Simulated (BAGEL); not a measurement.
**BH (SMILES [BH]), step by step**

Aim: the energy (HF/def2-TZVP), then the energy (NEVPT2(2,2)/def2-TZVP), then a single-point energy (CASPT2(2,2)/def2-TZVP) of BH. 

The results are computed with BAGEL 1.2.2.

1 further run of the same task is left out (set aside as unsound or not needed).

## 1. The system as given

The species is BH (2 atoms), meant as a singlet with charge 0. As SMILES, `[BH]`. The B1–H2 distance was set to 2.342 Å, away from the relaxed value.

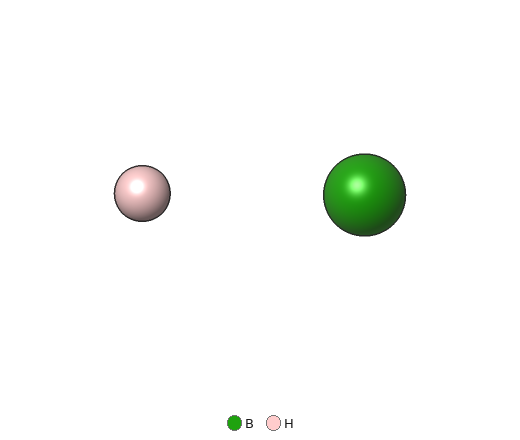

Viewed from a chosen angle; boron green, hydrogen pink.

## 2. A single-point energy at HF/def2-TZVP (density fitting with svp-jkfit) (run 1)

File hf.json:

```json
{ "bagel": [

{
  "title": "molecule",
  "basis": "def2-tzvp.json",
  "df_basis": "svp-jkfit",
  "angstrom": false,
  "geometry": [
    { "atom": "B", "xyz": [  0.00000000,  0.00000000, -2.09608422 ] },
    { "atom": "H", "xyz": [  0.00000000,  0.00000000,  2.32889848 ] }
  ]
},
{
  "title": "hf"
},
{
  "title": "print",
  "file": "orbitals.molden",
  "orbitals": true
}

]}
```

The basis set def2-TZVP is read from a file made from the Basis Set Exchange's data (not shown).

Run with:

```
BAGEL_NUM_THREADS=1 BAGEL hf.json > hf.out
```

What it wrote:

```text
* using 1 threads per process

  ===============================================================
  ===============================================================

  *** Geometry ***

  { "atom" : "B", "xyz" : [      0.000000,      0.000000,     -2.096084 ] },
  { "atom" : "H", "xyz" : [      0.000000,      0.000000,      2.328898 ] },

  Number of auxiliary basis functions:       93

  Since a DF basis is specified, we compute 2- and 3-index integrals:
    o Being stored without compression. Storage requirement is 0.001 GB

  Number of basis functions:       37
  Number of electrons      :        6

    * METHOD: MOLECULE                             0.02

  *** RHF ***

  === Nuclear Repulsion ===
     1.1299479205

      * DIIS with orbital gradients will be used.

  === RHF iteration (def2-tzvp.json) ===
      0        -24.94431512          0.01588801           0.00
      1        -25.00587057          0.00454545           0.00
      2        -25.00898461          0.00145831           0.00
      3        -25.00964848          0.00014148           0.00
      4        -25.00965737          0.00002697           0.00
      5        -25.00965776          0.00000572           0.00
      6        -25.00965778          0.00000109           0.00
      7        -25.00965778          0.00000016           0.00
      8        -25.00965778          0.00000003           0.00
      9        -25.00965778          0.00000001           0.00
    * SCF iteration converged.

    * Permanent dipole moment:
           (   -0.000000,     0.000000,     1.032741) a.u.

    * METHOD: HF                                   0.03

    * METHOD: PRINT                                0.00

  ===============================================================
```

Wall time 0.22 s (1 thread of Arm Neoverse V1, shared host).

## 3. A single-point energy at NEVPT2(2,2)/def2-TZVP (density fitting with svp-jkfit) (run 2)

File input.json:

```json
{ "bagel": [

{
  "title": "molecule",
  "basis": "def2-tzvp.json",
  "df_basis": "svp-jkfit",
  "angstrom": false,
  "geometry": [
    { "atom": "B", "xyz": [     0.00000000,     0.00000000,    -2.09608422 ] },
    { "atom": "H", "xyz": [     0.00000000,     0.00000000,     2.32889848 ] }
  ]
},

{ "title": "hf" },

{ "title": "casscf", "nstate": 1, "nact": 2, "nclosed": 2, "active": [3, 6], "maxiter": 200, "natocc": true },

{ "title": "nevpt2", "nstate": 1, "nact": 2, "nclosed": 2, "active": [3, 6], "maxiter": 200, "natocc": true, "ncore": 1 },

{ "title": "print", "file": "orbitals.molden", "orbitals": true }

]}
```

The basis set def2-TZVP is read from a file made from the Basis Set Exchange's data (not shown).

Run with:

```
BAGEL_NUM_THREADS=1 BAGEL input.json > input.out
```

What it wrote:

```text
* using 1 threads per process

  ===============================================================
  ===============================================================

  *** Geometry ***

  { "atom" : "B", "xyz" : [      0.000000,      0.000000,     -2.096084 ] },
  { "atom" : "H", "xyz" : [      0.000000,      0.000000,      2.328898 ] },

  Number of auxiliary basis functions:       93

  Since a DF basis is specified, we compute 2- and 3-index integrals:
    o Being stored without compression. Storage requirement is 0.001 GB

  Number of basis functions:       37
  Number of electrons      :        6

    * METHOD: MOLECULE                             0.02

  *** RHF ***

  === Nuclear Repulsion ===
     1.1299479205

      * DIIS with orbital gradients will be used.

[... 6 lines left out ...]
    * SCF iteration converged.
[... 1 line left out ...]
    * Permanent dipole moment:
[... 27 lines left out ...]
    * Second-order optimization converged. *
[... 1 line left out ...]
     guess   0:   closed 1.                   open ..

  === FCI iteration ===

      0  0       -25.00177325     7.79e-02      0.00
      1  0       -25.05701532     1.71e-02      0.00
      2  0 *     -25.06037073     4.77e-16      0.00

     * ci vector, state   0, <S^2> = 0.0000
       2.     0.9349348043
       .2    -0.3548195481

    * METHOD: CASSCF                               0.10

    * freezing 1 orbital

  === DF-NEVPT2 calculation ===

    * 3-index integral transformation done
    * assembly done

      NEVPT2 correlation energy:   -0.0502376676      0.01

          (+0)     -0.0237119763
          (+0)'    -0.0077334697
          (+1)     -0.0007241581
          (+1)'    -0.0000000000
          (+2)     -0.0005699194
          (-1)     -0.0146098524
          (-1)'     0.0000000000
          (-2)     -0.0028882916

      NEVPT2 total energy:        -25.1106084010

    * METHOD: NEVPT2                               0.01

    * METHOD: PRINT                                0.00

  ===============================================================
```

Run time: 0.32 s. Hardware: 1 thread of Arm Neoverse V1, shared host.

## 4. A single-point energy at CASPT2(2,2)/def2-TZVP (density fitting with svp-jkfit) (run 3)

File job.json:

```json
{ "bagel" : [

{
  "title" : "molecule",
  "basis" : "def2-tzvp.json",
  "df_basis" : "svp-jkfit",
  "angstrom" : "false",
  "geometry" : [
    { "atom" : "B", "xyz" : [     0.00000000,     0.00000000,    -2.09608422 ] },
    { "atom" : "H", "xyz" : [     0.00000000,     0.00000000,     2.32889848 ] }
  ]
},

{ "title" : "hf" },

{ "title" : "casscf", "nstate" : 1, "nact" : 2, "nclosed" : 2, "active" : [3, 6], "maxiter" : 200, "natocc" : "true" },

{ "title" : "print", "file" : "orbitals.molden", "orbitals" : "true" },

{ "title" : "smith", "method" : "caspt2", "ms" : "true", "xms" : "true", "sssr" : "true", "shift" : 0.2, "shift_imag" : "true", "ncore" : 1 }

]}
```

The basis set def2-TZVP is read from a file made from the Basis Set Exchange's data (not shown).

Run with:

```
BAGEL_NUM_THREADS=1 BAGEL job.json > job.out
```

What it wrote:

```text
* using 1 threads per process

  ===============================================================
  ===============================================================

  *** Geometry ***

  { "atom" : "B", "xyz" : [      0.000000,      0.000000,     -2.096084 ] },
  { "atom" : "H", "xyz" : [      0.000000,      0.000000,      2.328898 ] },

  Number of auxiliary basis functions:       93

  Since a DF basis is specified, we compute 2- and 3-index integrals:
    o Being stored without compression. Storage requirement is 0.001 GB

  Number of basis functions:       37
  Number of electrons      :        6

    * METHOD: MOLECULE                             0.02

  *** RHF ***

  === Nuclear Repulsion ===
     1.1299479205

      * DIIS with orbital gradients will be used.

[... 6 lines left out ...]
    * SCF iteration converged.
[... 1 line left out ...]
    * Permanent dipole moment:
[... 27 lines left out ...]
    * Second-order optimization converged. *
[... 9 lines left out ...]
     * ci vector, state   0, <S^2> = 0.0000
[... 16 lines left out ...]
    * Zeroth order energy : state  0       -0.4717287710
[... 4 lines left out ...]
       #      aibj      arbs      arbi      airj      risj      airs      arst      rist         Etot      error   time
[... 2 lines left out ...]
       0  -0.02337  -0.00365  -0.01541  -0.00081  -0.00088  -0.00701  -0.00000   0.00000   -0.0511364  0.0016542   0.01
       1  -0.02340  -0.00366  -0.01542  -0.00082  -0.00092  -0.00709  -0.00000  -0.00000   -0.0513118  0.0002439   0.01
       2  -0.02340  -0.00366  -0.01542  -0.00082  -0.00092  -0.00710  -0.00000  -0.00000   -0.0513161  0.0000385   0.01
       3  -0.02340  -0.00366  -0.01542  -0.00082  -0.00092  -0.00710  -0.00000  -0.00000   -0.0513162  0.0000046   0.01
       4  -0.02340  -0.00366  -0.01542  -0.00082  -0.00092  -0.00710   0.00000  -0.00000   -0.0513162  0.0000005   0.01

      ------------------------------------------------------------------------------------------------------------------

    * CASPT2 energy : state  0      -25.1125760768
        w/o shift correction        -25.1116869414
        reference weight              0.9697421237

    * METHOD: SMITH                                0.05

  ===============================================================
```

Run time: 0.36 s. Hardware: 1 thread of Arm Neoverse V1, shared host.

## 5. Summary of results

| quantity | value |
| --- | --- |
| run 1, HF/def2-TZVP: total energy | -25.00966 Eh |
| run 1, HF/def2-TZVP: dipole moment | 2.62 D |
| run 1, HF/def2-TZVP: HOMO energy | -8.52 eV |
| run 1, HF/def2-TZVP: LUMO energy | 0.24 eV |
| run 1, HF/def2-TZVP: HOMO–LUMO gap | 8.75 eV |
| run 2, NEVPT2(2,2)/def2-TZVP: total energy | -25.11061 Eh |
| run 3, CASPT2(2,2)/def2-TZVP: total energy | -25.11258 Eh |

**Reading.** One bond (run 1, HF/def2-TZVP) is far stretched, which a spin-restricted single reference describes badly; a broken-symmetry solution may lie lower.
